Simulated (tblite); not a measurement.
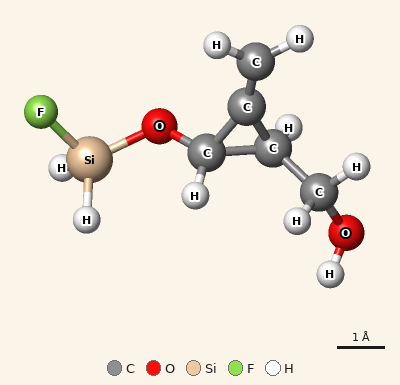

C$_{5}$H$_{9}$FO$_{2}$Si, before the relaxation. A ball-and-stick model, seen at a tilt.

These are results of GFN2-xTB geometry optimisation, gas phase in tblite 0.8.0, not measurements.

```xyz
18

C    -0.6880    2.3398    0.5609
C    -0.4237    1.0619    0.4273
C    -0.8316   -0.3744    0.6949
C    -2.0782   -0.6781   -0.1394
O    -2.5453   -1.9799    0.0417
C     0.4432   -0.0736   -0.0104
O     1.6640   -0.0576    0.5778
Si    3.0235   -0.4595   -0.3242
F     3.9765    0.9266   -0.4506
H    -1.5831    2.7437    1.0332
H     0.0159    3.0798    0.1608
H    -0.8826   -0.7202    1.7253
H    -1.8914   -0.5609   -1.2132
H    -2.9018    0.0042    0.1201
H    -2.3685   -2.5011   -0.7646
H     0.4271   -0.3554   -1.0696
H     3.8883   -1.4697    0.3120
H     2.7469   -0.9192   -1.6938
```

Where does the relaxation end?

Answer. Over 250 geometry steps the energy falls by 0.927 eV. The largest move after the best rigid fit is that of F9, 3.08 Å. By element the largest moves are F 3.08 Å, H 2.88 Å, O 1.58 Å, C 0.92 Å, Si 0.51 Å. Among the contacts that change: Si8–F9 1.687 → 1.612 Å, O7–Si8 1.680 → 1.609 Å, C2–C3 1.517 → 1.468 Å, C3–C6 1.488 → 1.523 Å. Bond angles that change, for instance: C6–O7–Si8 119.5° → 133.1°, C2–C3–C4 108.1° → 121.5°, O7–Si8–H17 114.0° → 100.6°. Among other motions, torsion angles change about C6–O7 by about 160°, C4–O5 by about 55°, O7–Si8 by about 50°. Cost: 3.1 s on 1 thread of Arm Neoverse N1, with other jobs on the host.

Final geometry:

```xyz
18

C    -0.2443    2.3376    0.1278
C    -0.2788    1.0459   -0.0760
C    -0.7055   -0.2883    0.3644
C    -2.1408   -0.7522    0.2122
O    -2.2451   -2.1530    0.1590
C     0.1549   -0.1045   -0.8788
O     1.4702   -0.5333   -0.9120
Si    2.7346   -0.2769    0.0501
F     2.4405   -0.8765    1.5175
H    -0.7576    2.7913    0.9602
H     0.2943    2.9991   -0.5319
H    -0.2076   -0.7013    1.2349
H    -2.5803   -0.2930   -0.6870
H    -2.7304   -0.4470    1.0806
H    -1.6454   -2.4838   -0.5201
H    -0.3134   -0.2643   -1.8475
H     3.7248   -1.1148   -0.5838
H     3.0211    1.1215    0.3186
```

The end point in the same view:

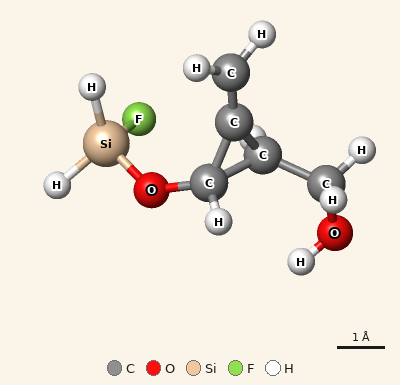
